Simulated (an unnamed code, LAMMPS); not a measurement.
# A ladder of settings on Mg2+ TFSI- in diglyme and a fluorinated ether (TTE) at 300 K (126 atoms), part 3 of 3

One fixed geometry of Mg2+ TFSI- in diglyme and a fluorinated ether (TTE) at 300 K (126 atoms) is solved on a ladder of settings. A setting counts as converged where the r.m.s. difference of forces stays under 1 % of the r.m.s. force.

unnamed code; Kohn-Sham DFT, PBE+D3(BJ), PAW (set soft_2), plane waves.

The cell: 30 C, 15 O, 30 H, 44 F, 2 N, 4 S and 1 Mg. The network of contacts between molecules at the start is that of the classical potential that made the cell. The density was typed from a rule of thumb and may lie off the real one at this temperature. The Brillouin zone is sampled at Γ only, in a cell whose shortest periodic width is 12 Å.

So far. Step 7 (Spin polarised): Forces differ from the reference by 0.012 meV/Å r.m.s., 0.0013 % of their size. The run ended on the unpolarised solution; from a start without moments that doesn't show that none is preferred. Step 8 (Functional revPBE+D3(BJ)): Forces differ from the reference by 92 meV/Å r.m.s., 9.9 % of their size; the pressure by +0.94 GPa and the gap by +0.086 eV.

### Step 9. Cutoff 250 eV

A lower cutoff means fewer plane waves; the question is what that does to the forces. It goes from 420 to 250 eV.

This step: Kohn-Sham DFT, PBE+D3(BJ), PAW (set soft_2), plane waves (unnamed code).

File input.yaml:

```yaml
crystal:
  lattice:
    - [12.22215, 0.0, 0.0]
    - [0.0, 12.22215, 0.0]
    - [0.0, 0.0, 12.22215]
  atoms:
    [... the 126 atom lines of step 3 ...]
kpoints:
  mp_grid: { grid: [1, 1, 1] }
hamiltonian:
  xc: pbe
  dispersion: d3bj
scf:
  occupations: { method: fixed }
output:
  forces: true
  stress: true
  populations: intrinsic
  dos:
    method: { smearing: { sigma: 0.15 } }
    de: 0.1
    projected: { site_lists: { C: [C], F: [F], H: [H], Mg: [Mg], "N": ["N"] } }
  eigenvalues: true
basis:
  ecutwfc: "250 eV"
```

On the command line:

```bash
> dft run input.yaml --threads 8 --pin off --max-ram 15872MiB --backend cpu --events-out ev --progress --plain --runs-dir out
```

Numbers of over 12 decimals in the logs are rounded to 6 here.

Output:

```text
Warning: basis.ecutwfc = 250 eV is below the records' recommended 420 eV, and the density's cutoff is lower with it unless basis.ecutrho_ratio is high enough to keep the records' density cutoff: compare with a run at a higher cutoff
[...]
Crystal: 126 atoms, lattice volume = 1825.756 Å³
Basis set: ecut = 250 eV, 16375 PW (Γ), exchange–correlation on 128×128×128 points (8 copies of the dense FFT grid, shifted against one another)
Bands: 422, of which v1, the nominal top of the filled ones, is band 296 counted from 1 (295 counted from 0)
Symmetry: 1 space group operations
[...]
k-points: 1
[...]
SCF iter   1: F=—  HF=-58175.817135 eV  |F-HF|=—  |Δ(HF+E_count)|=         —  Δρ=6.04e-2  dr2=1.81e1  ethr=1.77e-3  ⟨swp⟩=5.0  Hψ=1599  notcnv=0  defer=124
[...]
SCF iter  11: F=-58169.284254 eV  HF=-58169.284254 eV  |F-HF|=2.18e-11  |Δ(HF+E_count)|=   3.11e-8  Δρ=7.11e-7  dr2=6.60e-9  ethr=1.69e-11  ⟨swp⟩=3.0  Hψ=989  notcnv=0
SCF 1 converged in 11 iterations: F = -58169.284254 eV  dr2 = 6.60e-9
[...]
SCF converged after 11 iterations
Free energy (F): -58169.284254 eV
[...]
Internal energy: -58169.284254 eV  (E = F + TS)
E sigma→0 (E₀):  -58169.284254 eV
Fermi energy:    0.132012 eV
[...]
--- Forces (eV/Å), atoms counted from 1 ---
  atom   1  C     -2.21288248    -1.20889456    -2.82957355
  atom   2  O      0.39619811    -0.85317129    -1.07133841
  atom   3  C      0.91964813     0.43577840     0.04210012
  atom   4  C     -0.85136679    -0.38003098    -0.45575602
  atom   5  O      0.41741328    -1.75607700    -0.66355018
  atom   6  C     -0.07864085     0.75590505     0.18321210
  atom   7  C     -0.49786315    -0.70953658     1.59484564
  atom   8  O      1.34387586     0.33123959    -0.61194393
  atom   9  C     -0.38067200     0.21304104     0.49453364
  atom  10  H     -0.28009299     0.01521907     0.90351980
  atom  11  H      0.86073976    -0.09711649     1.32362143
  atom  12  H      0.46958633     1.67867053     0.76386589
  atom  13  H     -0.01025100    -0.53425657     0.69479529
  atom  14  H     -0.40301894    -0.06292048     0.01529241
[...]
atom 125  F     -0.05775442     0.05372771     0.19536869
  atom 126  Mg    -0.46876613    -0.50315355     0.13225928
  max |Σ_I F_I| component: 4.43e-4 eV/Å
--- Stress (GPa, compression-positive) ---
        3.493821      -0.557681      -0.137039
       -0.557681       2.582201      -0.096750
       -0.137039      -0.096750       3.099950
  P = ⅓ Tr σ = 3.0587 GPa (30.587 kbar)
--- Band table (eV) ---
[...]
--- intrinsic populations: 126 sites ---
  site symbol       q [e]
     0      C      4.2945
     1      O      6.4308
     2      C      4.1250
[...]
125     Mg      8.3613
  spilling = 0.000000 (of n_electrons = 592.000000)
```

The job ended after 12 s (8 threads of Arm Neoverse V1, shared host; peak memory 1.4 GiB; 87 s of CPU time).

The program notes that the cutoff lies under the one recommended for these potentials.

Forces differ from the reference by 367 meV/Å r.m.s., 39 % of their size, far over a tolerance of 1 %; the energy by +1433 meV/atom, the pressure by +2.3 GPa and the gap by -0.090 eV. The setting is coarser than the default on purpose.

### Step 10. What each setting buys

Differences are against the plane-wave reference (Kohn-Sham DFT, PBE+D3(BJ), PAW (set soft_2), plane waves), whose r.m.s. force component is 0.932 eV/Å. Energies are set beside the reference only for runs with its functional, potentials and electron count. The program adds a Pulay correction for the finite basis to its stress, so pressure follows the cutoff otherwise than in a code without one. Times are for 8 threads of Arm Neoverse V1, shared host. The reference's time includes ELF and grids, which some other runs skip.

```tsv
run	Δ force, r.m.s. (meV/Å)	share of r.m.s. force (%)	Δ energy (meV/atom)	Δ pressure (GPa)	Δ gap (eV)	cycles	time	host memory (GiB)
reference	-	-	-	-	-	11	21 s	2.6
dispersion D3(BJ)+ATM	0.367	0.0393	-	0.0334	0	11	20 s	2.6
cutoff 500 eV	3.41	0.366	-3.70	-0.0035	0.0017	11	24 s	3.1
support functions medium	5.25	0.564	-6.21	-0.0209	6.0e-4	16	2.4 min	4.4
spin polarised §	0.012	0.0013	0	0	0	12	23 s	3.0
functional revPBE+D3(BJ)	92.0	9.87	-	0.942	0.0855	11	20 s	2.6
cutoff 250 eV	367	39.4	1433	2.25	-0.0897	11	12 s	1.4
```

§ No starting moments were typed, so this run doesn't test for magnetism.

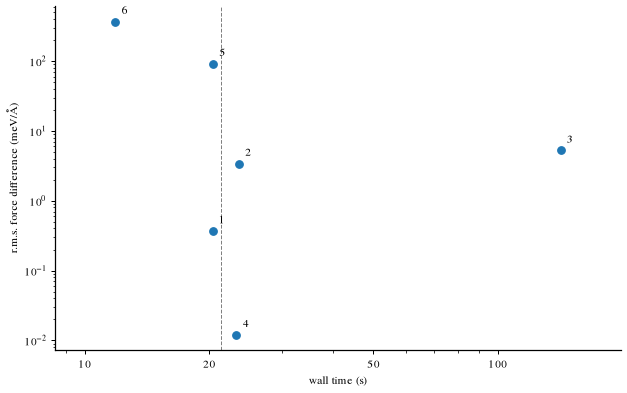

Force difference from the reference against wall time; the dashed line marks the reference's time. Points: 1 dispersion D3(BJ)+ATM; 2 cutoff 500 eV; 3 support functions medium; 4 spin polarised; 5 functional revPBE+D3(BJ); 6 cutoff 250 eV.

### Step 11. The reference in detail

The comparisons rest on this run, so its electronic structure is set out here.

Neighbours are counted within 1.62 Å (F-C), 2.43 Å (F-Mg), 1.85 Å (C-C), 1.34 Å (C-H), 1.73 Å (C-O), 2.21 Å (C-S), 1.88 Å (O-S), 2.48 Å (O-Mg), 1.98 Å (S-N).

Length of the force by element and coordination:

```tsv
element	coordination	atoms	mean length of the force (eV/Å)	spread	least	most
C	all	30	1.91	0.906	0.339	4.12
F	all	44	1.17	0.585	0.314	2.84
F	1	42	1.14	0.569	0.314	2.84
F	2	2	1.95	0.331	1.62	2.28
H	all	30	0.843	0.440	0.149	1.86
Mg	all	1	0.804	0	0.804	0.804
N	all	2	1.62	0.478	1.14	2.10
O	all	15	1.22	0.582	0.545	2.26
O	1	4	1.10	0.372	0.704	1.70
O	2	11	1.26	0.635	0.545	2.26
S	all	4	3.52	1.44	1.96	5.51
```

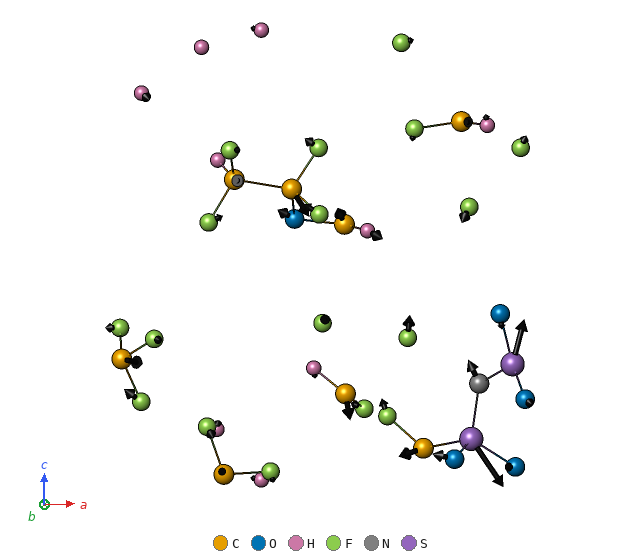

Forces as arrows; the longest in the cell is 5.51 eV/Å. Drawn is a stretch of 11 Å of the 12 Å that the cell measures along a and a slice 4 Å thick, seen along the normal of the ac plane. Bonds to atoms that aren't drawn are left out.

Löwdin charges by element and coordination (they lack the spilled electrons, 0.056 e an atom on average):

```tsv
element	coordination	atoms	mean charge (e)	spread	least	most
C	all	30	0.362	0.346	-0.230	0.767
F	all	44	-0.232	0.0247	-0.297	-0.181
F	1	42	-0.229	0.0221	-0.272	-0.181
F	2	2	-0.285	0.0119	-0.297	-0.274
H	all	30	0.207	0.0253	0.163	0.244
Mg	all	1	1.63	0	1.63	1.63
N	all	2	-0.833	0.0033	-0.836	-0.829
O	all	15	-0.567	0.218	-0.838	-0.323
O	1	4	-0.710	0.0285	-0.752	-0.679
O	2	11	-0.516	0.234	-0.838	-0.323
S	all	4	2.20	0.025	2.16	2.23
```

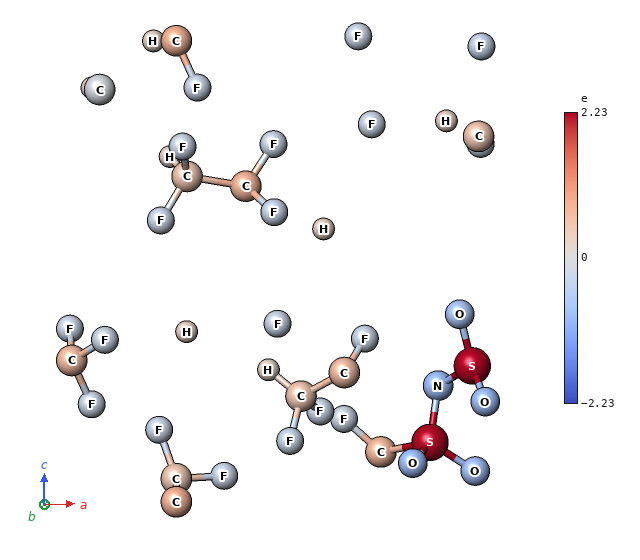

Atoms coloured by Löwdin charge. Drawn is a stretch of 11 Å of the 12 Å that the cell measures along a and a slice 4 Å thick, seen along the normal of the ac plane. Bonds to atoms that aren't drawn are left out.

Density of states as counts of states in windows of 1 eV (from the Fermi level), total and the larger projections:

```tsv
from (eV)	to (eV)	total	F p	C p	H s	C s
-18	-17	0.0	0.0	0.0	0.0	0.0
-17	-16	1.7	0.2	0.3	0.1	0.7
-16	-15	6.3	0.7	1.1	0.3	2.6
-15	-14	9.4	1.3	1.6	0.2	2.4
-14	-13	11.2	2.0	1.7	0.7	3.6
-13	-12	12.5	3.4	1.6	1.1	3.3
-12	-11	13.1	5.2	1.5	0.8	2.2
-11	-10	18.1	8.0	3.2	0.9	1.7
-10	-9	50.9	24.8	13.6	1.6	0.9
-9	-8	42.4	21.0	10.2	2.4	1.0
-8	-7	19.1	8.1	4.2	1.0	0.2
-7	-6	50.1	29.2	7.3	2.5	0.3
-6	-5	67.2	50.8	5.5	2.1	0.4
-5	-4	82.3	62.1	4.6	2.4	0.6
-4	-3	37.6	12.9	6.0	3.1	0.5
-3	-2	25.2	4.5	4.0	2.0	0.3
-2	-1	9.0	0.2	1.1	0.8	0.0
-1	0	5.2	0.0	0.5	0.9	0.0
0	1	0.8	0.0	0.1	0.1	0.0
1	3	0.0	0.0	0.0	0.0	0.0
3	4	7.7	1.0	2.3	0.4	0.4
4	5	22.4	2.8	7.6	1.6	0.9
```

With fixed occupations the program's Fermi level is the highest filled level; weight inside the gap is the broadening of levels at its edges.

Between -26 and -18 eV lie 77 more states.

The stored curve holds about 539 of the 592 electrons; the rest, give or take the few that broadening carries across the Fermi level, lie in deeper levels below its range.

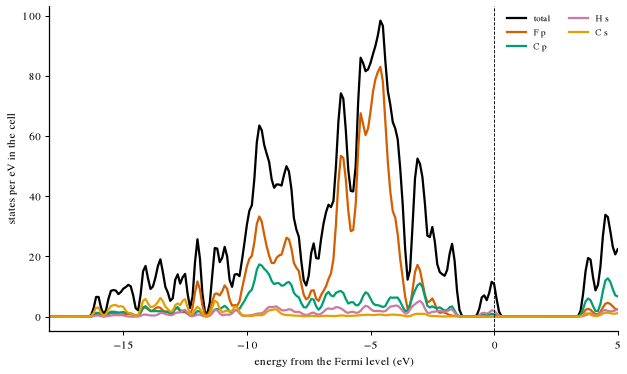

Total and projected density of states, with the broadening of the input.

Not all projections were asked for or kept, so they needn't add up to the total.

The levels nearest the highest filled one (over half full), pooled over k-points and spins:

```tsv
level less the highest filled one (eV)	occupation
-1.72	2
-1.68	2
-1.59	2
-0.45	2
-0.137	2
0	2
3.68	0
3.77	0
3.89	0
3.94	0
4.20	0
4.39	0
```

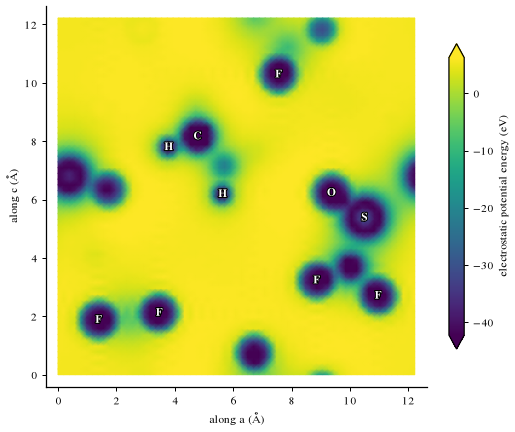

Electrostatic potential energy in the ac plane at fractional y = 0.085, with atoms of C and H and F and S and O within 0.2 Å of it. With pseudopotentials it is smooth inside the atoms' cores, unlike the true potential. The map starts off the cell's origin, so that atoms lie inside it.

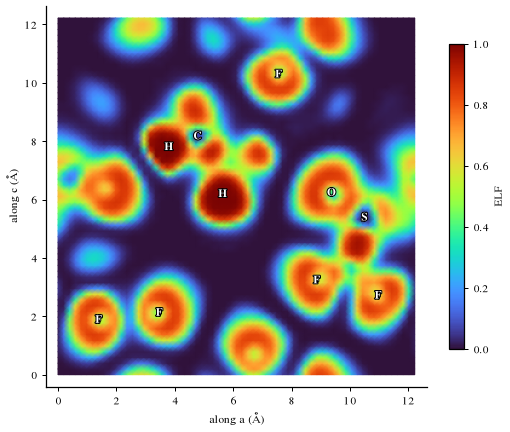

ELF in the ac plane at fractional y = 0.085, with atoms of C and H and F and S and O within 0.2 Å of it. It is the smooth field of the valence electrons, not physical close to the nuclei. The map starts off the cell's origin, so that atoms lie inside it.

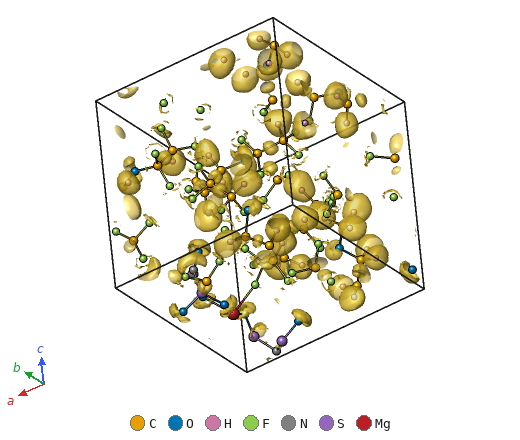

Surface of ELF = 0.85. Bonds to atoms that aren't drawn are left out.

Mean Löwdin charges: C +0.36, F -0.23, H +0.21, Mg +1.63, N -0.83, O -0.57 e (they miss 1.2 % of the electrons, so they add up to more than the cell's charge).

### Step 12. Structure statistics

Bonds and neighbours are counted at the geometry of the runs.

Density 1.50 g/cm³, 14.49 Å³ an atom.

Pair distribution functions g(r), in bins of 0.2 Å:

```tsv
r (Å)	total	F-F	F-C	F-H	F-O	F-S	F-N
1.00	1.28	0.00	0.00	0.00	0.00	0.00	0.00
1.20	1.00	0.00	0.00	0.00	0.00	0.00	0.00
1.40	3.16	0.00	12.89	0.00	0.00	0.00	0.00
1.60	0.65	0.00	0.00	0.00	0.00	0.00	0.00
1.80	0.48	0.00	0.00	0.00	0.00	0.00	0.00
2.00	0.93	0.35	0.00	2.00	0.00	0.00	0.00
2.20	1.38	4.20	0.32	0.56	1.57	0.00	0.00
2.40	1.38	0.78	3.25	0.48	0.37	0.00	0.00
2.60	1.33	0.77	0.67	1.88	0.17	4.88	0.00
2.80	0.99	2.03	0.35	1.00	2.12	2.23	2.10
3.00	0.82	1.17	0.43	0.91	2.24	0.00	4.55
3.20	0.62	0.30	0.49	0.70	1.10	1.20	2.48
3.40	0.70	0.51	0.69	1.31	0.19	1.40	1.41
3.60	0.83	1.06	0.72	0.42	1.19	0.67	1.33
3.80	0.94	0.63	0.87	0.99	1.30	1.17	2.29
4.00	0.83	0.65	0.66	0.99	0.70	1.56	0.54
4.20	0.79	0.56	0.78	0.66	0.74	1.41	0.94
4.40	1.03	0.86	0.86	1.17	0.91	1.27	1.28
4.60	1.08	1.10	0.91	1.22	1.14	0.77	1.96
4.80	1.01	1.53	1.29	0.69	1.05	0.72	0.69
5.00	1.06	1.10	0.93	1.35	0.57	0.81	0.99
5.20	1.04	0.81	1.21	0.90	1.31	0.77	0.61
5.40	0.99	0.95	1.19	0.98	0.98	0.56	0.57
5.60	1.07	0.93	1.06	1.06	1.40	1.83	0.53
5.80	1.00	1.00	0.99	1.11	1.08	0.87	0.50
6.00	1.04	1.00	1.15	0.91	1.13	1.38	0.23
```

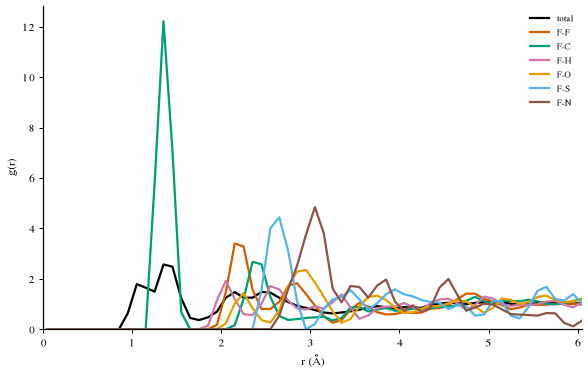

Pair distribution functions, lightly smoothed.

Bonds by pair of elements; cutoffs follow the first minimum of g(r), held within bounds set by covalent radii, and pairs that aren't listed don't count as bonded:

```tsv
pair A-B	cutoff (Å)	bonds	mean length (Å)	spread (Å)	shortest (Å)	B about A	A about B
F-C	1.62	44	1.37	0.03	1.31	1	1.47
F-Mg	2.43	2	1.96	0.045	1.91	0.045	2
C-C	1.85	14	1.54	0.036	1.49	0.933	0.933
C-H	1.34	30	1.1	0.028	1.05	1	1
C-O	1.73	14	1.43	0.029	1.36	0.467	0.933
C-S	2.21	4	1.81	0.023	1.77	0.133	1
O-S	1.88	8	1.45	0.021	1.43	0.533	2
O-Mg	2.48	4	2.02	0.05	1.96	0.267	4
S-N	1.98	4	1.56	0.027	1.52	1	2
```

How many atoms have how many bonded neighbours:

```tsv
element	mean	1	2	4	6
C	4	0	0	30	0
F	1.04	42	2	0	0
H	1	30	0	0	0
Mg	6	0	0	0	1
N	2	0	2	0	0
O	1.73	4	11	0	0
S	4	0	0	4	0
```

First main peaks of g(r), for some of the pairs, lie near 2.2 Å (F-F), 1.4 Å (F-C), 2.6 Å (F-S) and 3.1 Å (F-N). By these cutoffs all C atoms have 4, 95 % of F atoms have 1, all H atoms have 1 and all Mg atoms have 6 bonded neighbours.

The surroundings of S97, which bears the longest force, nearest first, numbered as they follow in the input and with coordinates relative to it.

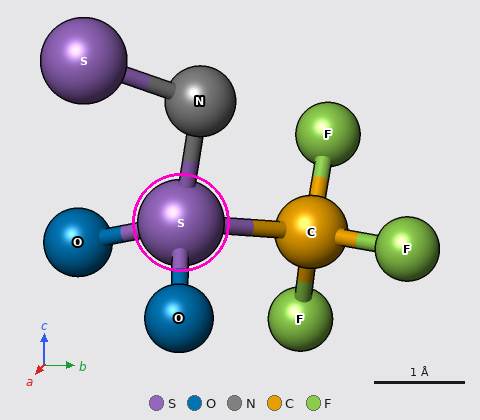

The atoms of the table, within 2.6 Å (arrows a, b, c point along x, y, z); some may hide others; the central atom is ringed.

```tsv
atom	x	y	z	distance (Å)	bonds	Löwdin charge (e)	Fx	Fy	Fz (eV/Å)
S97	0.00	0.00	0.00	0.00	4	2.19	3.03	-0.63	-4.56
O98	1.21	0.22	-0.79	1.46	1	-0.75	-0.55	0.92	-0.09
O99	-0.54	-1.29	-0.43	1.46	2	-0.83	-1.76	-0.46	0.46
N96	0.23	0.27	1.48	1.52	2	-0.84	-0.88	-0.06	1.91
C100	-1.21	1.25	-0.35	1.78	4	0.70	-1.98	1.48	-0.82
S104	1.06	-0.90	2.10	2.52	4	2.21	1.13	0.88	4.01
F102	-0.64	2.46	-0.34	2.57	1	-0.19	-0.10	-0.30	0.29
F103	-2.19	1.24	0.53	2.57	1	-0.18	-0.37	0.38	1.19
F101	-1.83	1.00	-1.53	2.59	1	-0.21	0.59	-0.16	0.16
```

The column of bonds counts only the pairs F-C within 1.62 Å, F-Mg within 2.43 Å, C-C within 1.85 Å, C-H within 1.34 Å, C-O within 1.73 Å, C-S within 2.21 Å, O-S within 1.88 Å, O-Mg within 2.48 Å, S-N within 1.98 Å; other neighbours, such as metal atoms beside each other in a compound, aren't counted, and periodic images can show an atom twice.

### Step 13. Results

| Property | Result |
| --- | --- |
| free energy per atom | -463.0935 eV/atom |
| pressure | 0.8042 GPa |
| r.m.s. force component | 0.9322 eV/Å |
| gap (highest filled to lowest empty level) | 3.681 eV |
| wall time of the 7 DFT runs | 4.4 min |

Tightening the reference moves its forces by 0.37 % with a cutoff of 500 eV, within the tolerance. No finished run tests a denser k-mesh on its own, so convergence there is open. Of the other numerical variants, support functions medium (0.56 %) stays within 1 % of the reference; cutoff 250 eV (39 %) lies over 1 %. Among the changes of functional, dispersion, potentials or spin set against this reference that can be judged, functional revPBE+D3(BJ) moves the forces most, by 92 meV/Å r.m.s. (9.9 %). Left aside here: spin polarised (0.012 meV/Å). At 126 atoms the run with support functions medium takes roughly 6.6 times the time of plane waves (whose run also made extra analyses, so the like-for-like ratio is larger), in 16 SCF cycles against 11. In energy the support functions at preset levels lie below plane waves at 420 eV. Their grid holds more waves than that cutoff, so part of the difference is likely the reference's own basis error.

Between filled and empty levels lie 3.68 eV (at Γ alone); a semilocal functional tends to put such gaps too low. In a disordered cell it changes from sample to sample and from frame to frame. With the cutoffs above, all C atoms have 4, 95 % of F atoms have 1, all H atoms have 1 and all Mg atoms have 6 bonded neighbours.

What to keep in mind: In the spin-polarised runs the search for a state of lower energy was switched off. The force components of 0.93 eV/Å r.m.s. come partly from thermal motion and partly from the difference between the classical potential and DFT, above all in bond lengths inside molecules. The pressure of a single frame lacks the kinetic term.

[Logs are printed without paths, hosts, clocks, repeated set-up lines and the standing remarks that a program may print on its own settings, such as how far it seeks lower states.]

[Hosts, paths, dates, database ids (printed as entryN), source tags and the programs' standing remarks are cut or masked in the printed files.]
